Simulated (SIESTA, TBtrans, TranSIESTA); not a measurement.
# Transport through 4 layers of Pd in Ag(100), on the host's in-plane sites (relaxed at zero bias, lead layers held), part 2 of 4

Which level of theory is enough for the transmission of 4 layers of Pd in Ag(100), on the host's in-plane sites (relaxed at zero bias, lead layers held)? The current runs along the third cell vector; the first and last atoms are layers of the leads.

SIESTA 5.4.2, TranSIESTA 5.4.2 and TBtrans 5.4.2; PBE, numerical atomic orbitals (DZP), PseudoDojo norm-conserving files converted to PSML; other levels are named step by step (the session's first sound run).

So far. Step 2 (Relaxation with the leads held): The path lists 7 of the run's 8 geometries; the energy of the last one is missing from the table. From the first geometry to the last the energy changes by -0.0181 eV. Step 3 (One principal layer of the lead): SIESTA lists orbital radii in bohr. The longest on the lead's atoms, 6.90 bohr, is 3.65 Å, so two such orbitals overlap up to 7.30 Å; the nearest atoms of layers two apart are 10.58 Å apart.

In doubt: a PseudoDojo file used here is known to give poor structures and forces, which bears on pressures, cells, forces and phonons.

### Step 4. The junction at zero bias, case PBE, DZP

This step: PBE, numerical atomic orbitals (DZP), PseudoDojo norm-conserving files converted to PSML; open system by non-equilibrium Green functions (TranSIESTA 5.4.2).

System of this step: 4 layers of Pd in Ag(100), on the host's in-plane sites as built, then relaxed. The cell holds 16 atoms: 12 Ag and 4 Pd. Cell: a = 2.934 Å, b = 2.934 Å, c = 32.003 Å, α = 90.0°, β = 90.0°, γ = 90.0°. Regions: left electrode layer, 4 atoms (4 Ag); scattering region, 8 atoms (4 Ag and 4 Pd); right electrode layer, 4 atoms (4 Ag). The structure's axis is c.

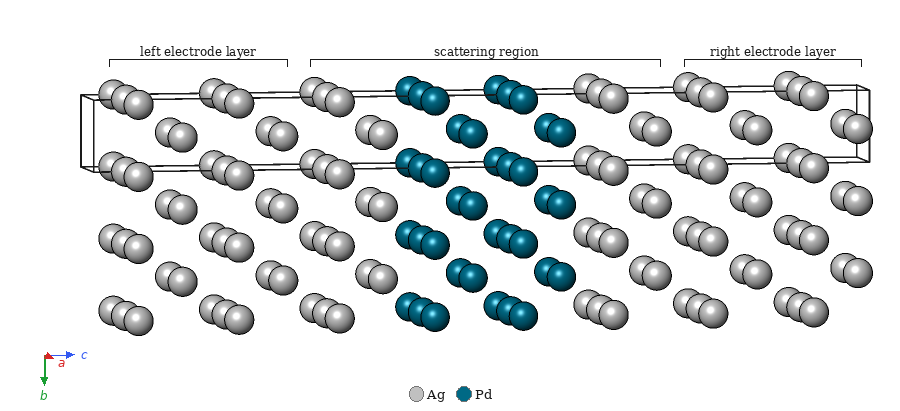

The cell of this step (silver light grey, palladium blue). 2×3×1 cells are drawn. Some periodic images of atoms are drawn too.

Now the junction itself. A periodic cycle gives a start, then the density is found from Green functions with open boundaries, summed on a complex contour that starts below the deepest valence shell.

DEV.fdf

```
SystemLabel DEV
NumberOfAtoms 16
NumberOfSpecies 2
%block ChemicalSpeciesLabel
  1 47 Ag
  2 46 Pd
%endblock ChemicalSpeciesLabel
LatticeConstant 1.0 Ang
%block LatticeVectors
  2.934493 0.000000 0.000000
  0.000000 2.934493 0.000000
  0.000000 0.000000 32.002684
%endblock LatticeVectors
AtomicCoordinatesFormat Ang
%block AtomicCoordinatesAndAtomicSpecies
  0.000000 0.000000 1.037500 1
  1.467247 1.467247 3.112500 1
  0.000000 0.000000 5.187500 1
  1.467247 1.467247 7.262500 1
  -0.000001 -0.000001 9.333369 1
  1.467247 1.467246 11.371735 1
  0.000001 0.000001 13.266645 2
  1.467246 1.467246 15.092366 2
  0.000000 0.000000 16.910315 2
  1.467245 1.467245 18.736032 2
  -0.000088 -0.000088 20.631136 1
  1.467246 1.467246 22.669323 1
  0.000000 0.000000 24.740184 1
  1.467247 1.467247 26.815184 1
  0.000000 0.000000 28.890184 1
  1.467247 1.467247 30.965184 1
%endblock AtomicCoordinatesAndAtomicSpecies
XC.Functional GGA
XC.Authors PBE
PAO.BasisSize DZP
PAO.EnergyShift 0.01 Ry
PAO.SplitNorm 0.15
Mesh.Cutoff 300 Ry
ElectronicTemperature 300 K
Spin non-polarized
MaxSCFIterations 200
SCF.MustConverge true
SCF.DM.Tolerance 0.002
SCF.H.Tolerance 0.03 eV
TS.SCF.DM.Tolerance 0.0001
TS.SCF.H.Tolerance 2.205e-04 Ry
SCF.Mixer.Method Pulay
SCF.Mixer.Weight 0.05
SCF.Mixer.History 10
WriteMullikenPop 1
%block kgrid.MonkhorstPack
  10 0 0 0.0
  0 10 0 0.0
  0 0 2 0.0
%endblock kgrid.MonkhorstPack
%block TS.Elecs
  Left
  Right
%endblock TS.Elecs
%block TS.Elec.Left
  HS ELEC.TSHS
  DM-init bulk
  chemical-potential Left
  semi-inf-direction -A3
  electrode-position 1
  bulk true
  Eta 0.0001 eV
  Out-of-core true
  tbt.Out-of-core false
%endblock TS.Elec.Left
%block TS.Elec.Right
  HS ELEC.TSHS
  DM-init bulk
  chemical-potential Right
  semi-inf-direction +A3
  electrode-position end -1
  bulk true
  Eta 0.0001 eV
  Out-of-core true
  tbt.Out-of-core false
%endblock TS.Elec.Right
%block TS.ChemPots
  Left
  Right
%endblock TS.ChemPots
%block TS.ChemPot.Left
  mu V/2
  contour.eq
    begin
      C-Left
      T-Left
    end
%endblock TS.ChemPot.Left
%block TS.Contour.C-Left
  part circle
  from -110.0 eV + V/2 to -10 kT + V/2
  points 40
  method g-legendre
%endblock TS.Contour.C-Left
%block TS.Contour.T-Left
  part tail
  from prev to inf
  points 10
  method g-fermi
%endblock TS.Contour.T-Left
%block TS.ChemPot.Right
  mu -V/2
  contour.eq
    begin
      C-Right
      T-Right
    end
%endblock TS.ChemPot.Right
%block TS.Contour.C-Right
  part circle
  from -110.0 eV - V/2 to -10 kT - V/2
  points 40
  method g-legendre
%endblock TS.Contour.C-Right
%block TS.Contour.T-Right
  part tail
  from prev to inf
  points 10
  method g-fermi
%endblock TS.Contour.T-Right
TS.Elecs.Neglect.Principal true
TS.Contours.Eq.Pole 2.5 eV
%block TS.Contours.nEq
  neq
%endblock TS.Contours.nEq
%block TS.Contour.nEq.neq
  part line
  from -|V|/2 - 5 kT to |V|/2 + 5 kT
  delta 0.02 eV
  method mid-rule
%endblock TS.Contour.nEq.neq
Diag.ParallelOverK true
SaveElectrostaticPotential true
DM.UseSaveDM true
SolutionMethod transiesta
TS.Voltage 0 eV
TS.SCF.dQ.Converge false
TS.Contours.nEq.Eta 0.005 eV
```

The run is started by

```bash
$ OMP_NUM_THREADS=1 mpirun -n 4 siesta DEV.fdf > dzp.scf0.out
```

The log of the run:

```text
[set-up: chosen lines alone; mixer, timer, moment and ruler lines and repeats of a warning are left out throughout]
                           *  WELCOME TO SIESTA  *
reinit: Reading from file DEV.fdf
reinit: System Label: DEV
Semicore shell(s) with  8 electrons included in the valence for Ag
Semicore shell(s) with  8 electrons included in the valence for Pd
# WARNING: This information might be incomplete!
siesta: System type = bulk
initatomlists: Number of atoms, orbitals, and projectors:     16   304   288
redata: Spin configuration                          = none
redata: Mesh Cutoff                                 =   300.0000 Ry
redata: Max. number of SCF Iter                     =      200
Total number of electrons:   300.000000
siesta: k-grid: Number of k-points = 116
Electrode: Left has very few k-points in the semi-infinite direction, at least 20 is recommended.
ts: Voltage                                         =    0.0000 Volts
ts: Electronic temperature                          =  300.000000 K
ts: Solution method                                 =    BTD
ts:           >> Electrodes <<
ts: >> Left
ts:   Semi-infinite direction for electrode         = negative wrt. E3
ts:   Chemical shift                                =    0.000000 eV
ts:   Electronic temperature                        =  300.000000 K
ts:   Bulk H, S in electrode region                 =    T
ts: >> Right
ts:   Semi-infinite direction for electrode         = positive wrt. E3
ts:   Chemical shift                                =    0.000000 eV
ts:   Electronic temperature                        =  300.000000 K
ts:   Bulk H, S in electrode region                 =    T
ts:            >> Residual contour <<
ts:    Number of poles                              =   16
ts:          >> Equilibrium contour <<
 Left principal cell is perfect!
 Right principal cell is perfect!
Attempting to read DM, EDM from TSDE file... Failed...
Attempting to read DM from file... Failed...
transiesta: Initialization run using siesta
InitMesh: MESH = 32 x 32 x 360 = 368640
InitMesh: Mesh cutoff (required, used) =   300.000   328.652 Ry
[...]
iscf     Eharris(eV)        E_KS(eV)     FreeEng(eV)     dDmax    Ef(eV) dHmax(eV)
   scf:    1   -62895.309875   -64543.631412   -64543.658550  1.297214 -1.426516417.389753
   scf:    2    27988.911572   -37079.931590   -37079.957861 16.115848 11.618690**********
   scf:    3   -63098.287072   -65253.509105   -65253.529184 16.309932 -1.109395103.887072
   scf:    4   -63891.015216   -64932.420500   -64932.445367  0.411413 -0.205677322.475281
   scf:    5   -65368.925460   -65324.567168   -65324.599565  0.267879 -1.107872 31.208448
   scf:    6   -64967.644345   -65203.231046   -65203.253833  0.226988 -1.101633190.350349
   scf:    7   -64293.957849   -65112.894540   -65112.901247  0.387752 -3.209606242.101917
   scf:    8   -65033.660690   -65307.637596   -65307.664071  0.230339 -2.127847103.581446
   scf:    9   -65279.968079   -65294.298118   -65294.323656  0.016124 -2.111583118.647804
   scf:   10   -65246.943043   -65271.745831   -65271.770233  0.031221 -2.178630139.198036
   scf:   11   -65330.961636   -65348.175726   -65348.204385  0.145699 -2.765062 15.758538
   scf:   12   -65349.105263   -65348.699333   -65348.729452  0.005777 -2.746370  9.999873
   scf:   13   -65341.511640   -65345.833289   -65345.859628  0.019751 -2.831530 29.564516
   scf:   14   -65340.171130   -65343.245312   -65343.271945  0.013430 -2.957833 40.045526
   scf:   15   -65329.894703   -65345.470639   -65345.500571  0.066844 -2.694292 28.970982
   scf:   16   -65347.591026   -65346.591635   -65346.621971  0.008027 -2.686660 24.760601
   scf:   17   -65346.397250   -65348.747736   -65348.778046  0.040910 -2.754346  8.727125
   scf:   18   -65347.642033   -65348.252622   -65348.281362  0.006682 -2.769535 14.110988
   scf:   19   -65349.152710   -65348.766077   -65348.796524  0.006936 -2.758441  8.476015
   scf:   20   -65348.957671   -65348.867188   -65348.898066  0.001882 -2.755805  6.847459
   scf:   21   -65349.109827   -65349.051611   -65349.083648  0.006579 -2.746242  1.187424
   scf:   22   -65348.956942   -65349.033123   -65349.065591  0.004341 -2.742462  2.676334
   scf:   23   -65348.285330   -65348.849730   -65348.880540  0.008550 -2.779198  7.476580
   scf:   24   -65349.090474   -65348.988420   -65349.019836  0.006055 -2.775974  4.343303
[... further lines left out ...]
ts-q:   147.657    75.651     0.424    75.651     0.405  0.137E+00
ts-scf:    5   -76452.456809   -76452.401810   -76452.401810  0.003352 -2.774411  3.080758
ts-q:   147.651    75.651     0.406    75.651     0.393  0.101E+00
ts-scf:    6   -76451.435285   -76451.914458   -76451.914458  0.007169 -2.774411  2.280757
ts-q:   147.652    75.651     0.365    75.651     0.361  0.288E-01
ts-scf:    7   -76449.553739   -76450.750071   -76450.750071  0.014524 -2.774411  0.692272
ts-q:   147.653    75.651     0.360    75.651     0.358  0.232E-01
ts-scf:    8   -76450.652102   -76450.701541   -76450.701541  0.003126 -2.774411  0.472553
ts-q:   147.643    75.651     0.322    75.651     0.328 -0.564E-01
ts-scf:    9   -76448.532323   -76449.642688   -76449.642688  0.015059 -2.774411  1.226648
ts-q:   147.645    75.651     0.333    75.651     0.336 -0.341E-01
ts-scf:   10   -76450.389149   -76450.017411   -76450.017411  0.004303 -2.774411  0.708770
ts-q:   147.635    75.651     0.322    75.651     0.333 -0.577E-01
ts-scf:   11   -76449.646311   -76449.837143   -76449.837143  0.004265 -2.774411  1.401787
ts-q:   147.643    75.651     0.345    75.651     0.347 -0.143E-01
ts-scf:   12   -76451.050519   -76450.449358   -76450.449358  0.008438 -2.774411  0.305835
ts-q:   147.646    75.651     0.348    75.651     0.351 -0.442E-02
ts-scf:   13   -76450.675540   -76450.563257   -76450.563257  0.001578 -2.774411  0.168127
ts-q:   147.646    75.651     0.347    75.651     0.349 -0.742E-02
ts-scf:   14   -76450.370573   -76450.466796   -76450.466796  0.000579 -2.774411  0.188062
ts-q:   147.647    75.651     0.351    75.651     0.351 -0.349E-03
ts-scf:   15   -76450.653865   -76450.561085   -76450.561085  0.001511 -2.774411  0.023338
ts-q:   147.647    75.651     0.351    75.651     0.351 -0.134E-03
ts-scf:   16   -76450.563879   -76450.562503   -76450.562503  0.000096 -2.774411  0.001373
SCF Convergence by DM+H criterion
max |DM_out - DM_in|         :     0.0000959887
max |H_out - H_in|      (eV) :     0.0013726834
     Q(TS) - Q(dev)          :    -0.0001338549
SCF cycle converged after 16 iterations
[...]
siesta: E_KS(eV) =           -65348.9869
[...]
Max    0.372642    constrained
[...]
Max    0.239984    constrained
[...]
transiesta: Charge distribution, target =    300.00000
Total charge                  [Q]  :    299.99987
Device                        [D]  :    147.64700
Left                          [E1] :    75.65120
Left                 / device [C1] :     0.35083
Right                         [E2] :    75.65120
Right                / device [C2] :     0.35082
Other                         [O]  :      0.34880
Excess charge                [dQ]  : -1.33855E-04
[...]
siesta: Final energy (eV):
siesta:  Band Struct. =   -9518.357934
siesta:       Kinetic =   22235.040624
siesta:       Hartree =   15457.509824
siesta:         Edftu =       0.000000
siesta:       Eso     =       0.000000
siesta:    Ext. field =       0.000000
siesta:         Exch. =   -9316.293468
siesta:         Corr. =    -544.016175
siesta:     Bulk bias =       0.000000
siesta:   Exch.-corr. =   -9860.309643
siesta:  Ion-electron =  -54438.876738
siesta:       Ion-ion =  -38742.351016
siesta:       Ekinion =       0.000000
siesta: D3 dispersion =       0.000000
siesta:         Total =  -65348.986949
ts:         E-dN  =       0.000000
ts:     Band Stru =   -4596.083700
ts:       Kinetic =   10710.006249
ts:      Ion-elec =  -54015.417918
ts:         Total =  -76450.562503
siesta:         Fermi =      -2.774411
siesta: Atomic forces (eV/Ang):
siesta:      1    0.000001    0.000001    0.001924
siesta:      2   -0.000002   -0.000002   -0.002645
siesta:      3    0.000000    0.000000   -0.059521
siesta:      4    0.000009    0.000009    0.371762
siesta:      5   -0.000005   -0.000006   -0.238879
siesta:      6   -0.000001    0.000003    0.005211
siesta:      7   -0.000005   -0.000007    0.047033
siesta:      8    0.000003    0.000003   -0.015572
siesta:      9   -0.000007   -0.000007    0.015599
siesta:     10   -0.000209   -0.000209   -0.046146
siesta:     11    0.000464    0.000463   -0.006505
siesta:     12   -0.000112   -0.000112    0.239984
siesta:     13    0.000012    0.000012   -0.372642
siesta:     14   -0.000003   -0.000003    0.059646
siesta:     15    0.000001    0.000001    0.002661
siesta:     16   -0.000001   -0.000001   -0.001912
siesta: ----------------------------------------
siesta:    Tot    0.000145    0.000146   -0.000000
[...]
WARNING: BASIS_ENTHALPY and BASIS_HARRIS_ENTHALPY files are deprecated. They will be removed in future releases.
[...]
Mulliken Atomic Populations:
Atom #   charge [q] valence [e]  Species
     1    -0.000000   19.000000  Ag
     2     0.000001   18.999999  Ag
     3     0.001099   18.998901  Ag
     4    -0.002118   19.002118  Ag
     5    -0.010353   19.010353  Ag
     6     0.172246   18.827754  Ag
     7    -0.177291   18.177291  Pd
     8     0.016484   17.983516  Pd
     9     0.016472   17.983528  Pd
    10    -0.177233   18.177233  Pd
    11     0.172201   18.827799  Ag
    12    -0.010359   19.010359  Ag
    13    -0.002116   19.002116  Ag
    14     0.001101   18.998899  Ag
    15     0.000001   18.999999  Ag
    16     0.000000   19.000000  Ag
--------------------
 Total     0.000134
[...]
Job completed
Job completed
```

The job ended after 4.2 min (4 MPI ranks of Arm Neoverse V1, shared host; peak memory 1 GiB).

This step gave:

| Property | Result |
| --- | --- |
| orbitals | 304 |
| excess charge of the open region | -1.34e-4 e |

The open region is not held to a fixed charge; it ends 1.3e-4 electron under neutrality, which is small.

### Step 5. Transmission at zero bias, case PBE, DZP

This step: PBE, numerical atomic orbitals (DZP), PseudoDojo norm-conserving files converted to PSML; open system by non-equilibrium Green functions (TBtrans 5.4.2).

With the Hamiltonian fixed, the transmission follows on an energy grid along the real axis; no further self-consistency is needed.

TBT.fdf

```
TS.Voltage 0 eV
%block TBT.k
  18 0 0 0.0
  0 18 0 0.0
  0 0 1 0.0
%endblock TBT.k
%block TBT.Contour.line
  from -1.02 eV to 1.02 eV
  delta 0.04 eV
  method mid-rule
%endblock TBT.Contour.line
TBT.T.Bulk true
TBT.DOS.Gf true
TBT.T.Eig 0
TBT.Elecs.Eta 0.0001 eV
%include DEV.fdf
```

The run is started by

```bash
$ OMP_NUM_THREADS=1 mpirun -n 4 tbtrans TBT.fdf > dzp.tbt0.out
```

The log of the run:

```text
[set-up: chosen lines alone; mixer, timer, moment and ruler lines and repeats of a warning are left out throughout]
                           *  WELCOME TO TBtrans  *
reinit: Reading from file TBT.fdf
reinit: System Label: DEV
tbt: Number of transport k-points = 164
tbt: Electronic temperature (reference)             =  300.0000 K
tbt: No applied bias
tbt:           >> Electrodes <<
tbt: >> Left
tbt:   Chemical shift                               =    0.000000 eV
tbt:   Electronic temperature                       =  300.000000 K
tbt:   Electrode self-energy imaginary Eta          =  0.1000E-03 eV
tbt: >> Right
tbt:   Chemical shift                               =    0.000000 eV
tbt:   Electronic temperature                       =  300.000000 K
tbt:   Electrode self-energy imaginary Eta          =  0.1000E-03 eV
ts:              >> TBtrans contour <<
 Left principal cell is perfect!
 Right principal cell is perfect!
Region (8): [A]-device
  [ 5 -- 12 ]
  [ 1 -- 4 ]
  [ 5 -- 8 ]
  [ 13 -- 16 ]
  [ 9 -- 12 ]
Region (3): [TRI] device region
tbt: [memory] sum of electrode and sparse: 5.954 MB
tbt: Estimated file size of DEV.TBT.nc: 9.805 MB
[...]
Currents (ensure entire Fermi function window):
Left -> Right, V [V] / I [A]:  0.00000     V /  0.00000     A
Left -> Right, V [V] / P [W]:  0.00000     V /  0.00000     W
```

Wall time 1.8 min (4 MPI ranks); peak memory 0.23 GiB.

This step gave:

- transmission at the Fermi level: 0.5185
- open channels of the lead: 0.9041
- conductance: 0.5572 G₀
- conductance per area: 5.01e14 S/m²

One spin. Transmission against energy, zero at the Fermi level:

| energy (eV) | transmission |
| --- | --- |
| -1.000 | 0.411 |
| -0.840 | 0.455 |
| -0.680 | 0.490 |
| -0.520 | 0.598 |
| -0.400 | 0.651 |
| -0.320 | 0.663 |
| -0.240 | 0.554 |
| -0.120 | 0.584 |
| -0.080 | 0.567 |
| 0.000 | 0.518 |
| 0.080 | 0.606 |
| 0.240 | 0.659 |
| 0.400 | 0.696 |
| 0.520 | 0.713 |
| 0.680 | 0.713 |
| 0.840 | 0.717 |
| 1.000 | 0.761 |

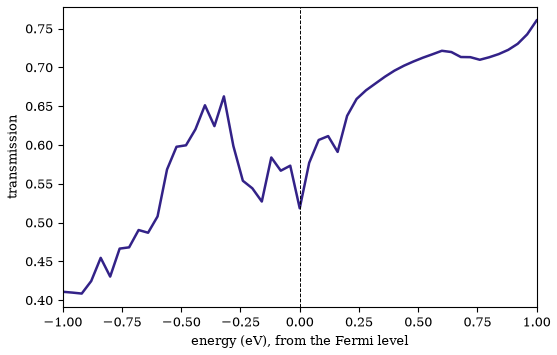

Transmission, plotted against energy.

At the mean Fermi level; k in fractions of b1, b2. Transmission by k, the first 40 of 164 rows:

| k1 | k2 | weight | t |
| --- | --- | --- | --- |
| -0.4444 | 0 | 0.006173 | 0.5896 |
| -0.3889 | 0 | 0.006173 | 0.9995 |
| -0.3333 | 0 | 0.006173 | 0.9992 |
| -0.2778 | 0 | 0.006173 | 0.998 |
| -0.2222 | 0 | 0.006173 | 0.9964 |
| -0.1667 | 0 | 0.006173 | 0.9945 |
| -0.1111 | 0 | 0.006173 | 0.9966 |
| -0.05556 | 0 | 0.006173 | 0.9998 |
| 0 | 0 | 0.003086 | 0.9989 |
| 0.5 | 0 | 0.003086 | 8.03e-11 |
| -0.4444 | 0.05556 | 0.006173 | 0.007232 |
| -0.3889 | 0.05556 | 0.006173 | 0.8163 |
| -0.3333 | 0.05556 | 0.006173 | 0.9818 |
| -0.2778 | 0.05556 | 0.006173 | 0.5865 |
| -0.2222 | 0.05556 | 0.006173 | 0.07974 |
| -0.1667 | 0.05556 | 0.006173 | 0.5457 |
| -0.1111 | 0.05556 | 0.006173 | 0.01284 |
| -0.05556 | 0.05556 | 0.006173 | 0.9978 |
| 0 | 0.05556 | 0.006173 | 0.9998 |
| 0.05556 | 0.05556 | 0.006173 | 0.9978 |
| 0.1111 | 0.05556 | 0.006173 | 0.01285 |
| 0.1667 | 0.05556 | 0.006173 | 0.5457 |
| 0.2222 | 0.05556 | 0.006173 | 0.07974 |
| 0.2778 | 0.05556 | 0.006173 | 0.5865 |
| 0.3333 | 0.05556 | 0.006173 | 0.9818 |
| 0.3889 | 0.05556 | 0.006173 | 0.8163 |
| 0.4444 | 0.05556 | 0.006173 | 0.007232 |
| 0.5 | 0.05556 | 0.006173 | 7.42e-12 |
| -0.4444 | 0.1111 | 0.006173 | 0.03132 |
| -0.3889 | 0.1111 | 0.006173 | 0.6431 |
| -0.3333 | 0.1111 | 0.006173 | 0.9992 |
| -0.2778 | 0.1111 | 0.006173 | 0.9714 |
| -0.2222 | 0.1111 | 0.006173 | 0.794 |
| -0.1667 | 0.1111 | 0.006173 | 0.3177 |
| -0.1111 | 0.1111 | 0.006173 | 0.9977 |
| -0.05556 | 0.1111 | 0.006173 | 0.01284 |
| 0 | 0.1111 | 0.006173 | 0.9966 |
| 0.05556 | 0.1111 | 0.006173 | 0.01285 |
| 0.1111 | 0.1111 | 0.006173 | 0.9977 |
| 0.1667 | 0.1111 | 0.006173 | 0.3177 |

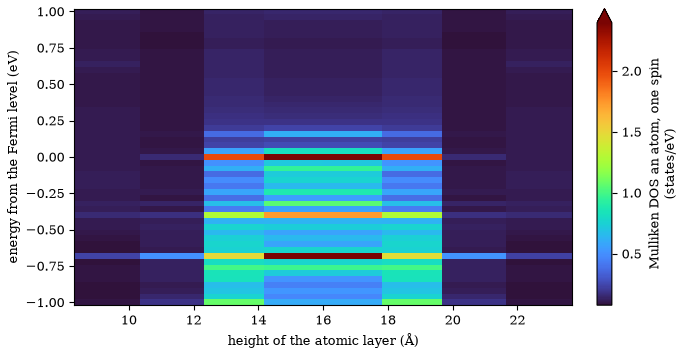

Mulliken DOS an atom, one spin over height of the atomic layer and energy from the Fermi level.

One spin. Open channels of the lead against energy, zero at the Fermi level:

| energy (eV) | open channels of the lead |
| --- | --- |
| -1.000 | 0.793 |
| -0.920 | 0.793 |
| -0.800 | 0.793 |
| -0.720 | 0.818 |
| -0.600 | 0.818 |
| -0.520 | 0.867 |
| -0.400 | 0.892 |
| -0.320 | 0.892 |
| -0.200 | 0.929 |
| -0.120 | 0.929 |
| 0.000 | 0.904 |
| 0.120 | 0.929 |
| 0.200 | 0.929 |
| 0.320 | 0.953 |
| 0.400 | 0.929 |
| 0.480 | 0.953 |
| 0.600 | 0.966 |
| 0.720 | 0.966 |
| 0.800 | 0.966 |
| 0.880 | 0.966 |
| 1.000 | 1.00 |

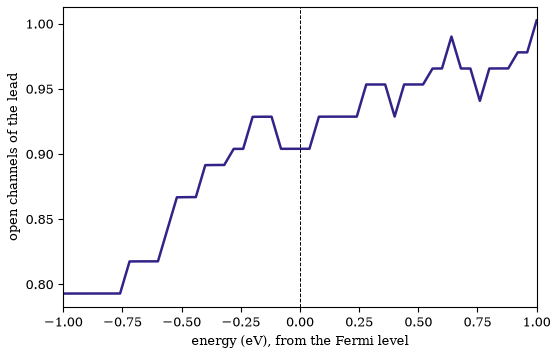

Open channels of the lead, plotted against energy.

One spin; device region. The density of states, device by energy, zero at the Fermi level; read off at these points:

| energy (eV) | density of states, device (states/eV) |
| --- | --- |
| -1.000 | 3.90 |
| -0.880 | 2.62 |
| -0.760 | 4.39 |
| -0.680 | 9.23 |
| -0.640 | 3.42 |
| -0.520 | 2.88 |
| -0.400 | 6.69 |
| -0.320 | 3.97 |
| -0.280 | 2.26 |
| -0.160 | 2.94 |
| -0.040 | 2.85 |
| 0.000 | 13.8 |
| 0.040 | 3.20 |
| 0.160 | 2.39 |
| 0.280 | 1.06 |
| 0.400 | 0.947 |
| 0.520 | 0.915 |
| 0.640 | 0.959 |
| 0.760 | 0.830 |
| 0.880 | 0.869 |
| 1.000 | 1.00 |

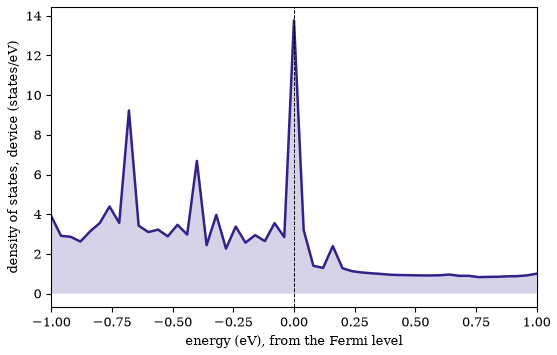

Density of states, device, plotted against energy.

The conductance is 0.557 G0. By hand: With G0 = 2e²/h = 77.48 µS, G = 0.557 × 77.48 µS = 43.2 µS, a resistance of 23.2 kΩ a cell. Per area that is a resistance of 0.00199 Ω µm², or 0.769 fΩ m² once the contact resistance of the lead's 0.9070 channels (thermal mean) is taken off.

(Continued in part 3 of 4.)

[Logs are printed without paths, hosts, clocks, repeated set-up lines and the standing remarks that a program may print on its own settings, such as how far it seeks lower states.]

[Hosts, paths, dates, database ids (printed as entryN), source tags and the programs' standing remarks are cut or masked in the printed files.]

[The hand estimate by Mott's formula is printed only where it lies within 25 % of the full integral.]
